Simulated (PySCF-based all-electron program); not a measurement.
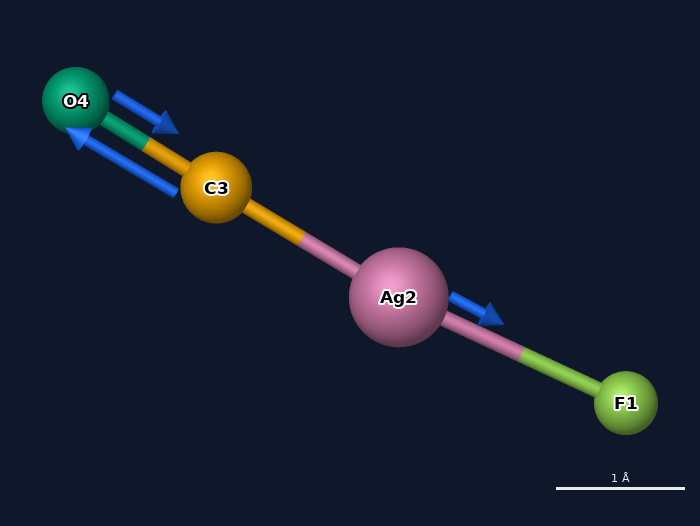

Arrows show the forces on the atoms, 0.06 Å of arrow for 1 eV/Å; forces under a tenth of the largest aren't drawn. The species is neutral and a spin singlet. Level of theory: PBE, all-electron, scalar-relativistic (Koelling-Harmon), large uncontracted Gaussian sets (PySCF-based all-electron program).

On which atom is the force largest, and how large is it?

On C3: 17.02 eV/Å.

List the force components in the frame of the picture (x right, y up, z towards the viewer), in eV/Å.

```tsv
atom	Fx	Fy	Fz
F1	−0.99	0.34	0.28
Ag2	7.10	−3.81	−0.93
C3	−14.50	8.61	2.30
O4	8.39	−5.14	−1.64
```
